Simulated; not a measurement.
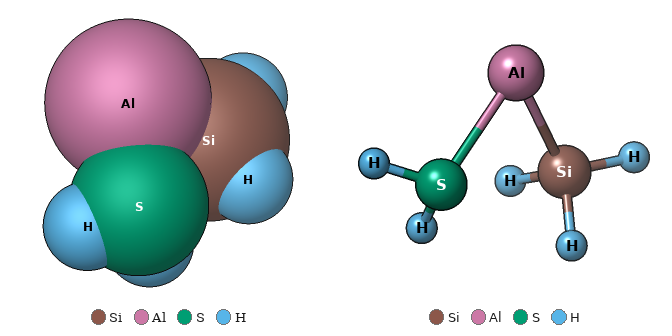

Figure made from data computed with an electronic-structure code.

The same structure drawn twice, from different directions.

Question: Count the atoms of each element.

Answer: AlH5SSi, 8 atoms: 1 aluminium, 5 hydrogen, 1 sulfur and 1 silicon.

Question: How many bonds of each kind are drawn?

Answer: 3 Si–H, 2 S–H, 1 Al–Si, 1 Al–S. Sticks follow a distance rule.

Question: What is the point group of this geometry?

Answer: C1.

Run time: the PBE0-D4/def2-TZVP run behind this (8 atoms in its input) took 72 s of wall time on 2 threads of Arm Neoverse V1. The host was shared, and the program was a development build.
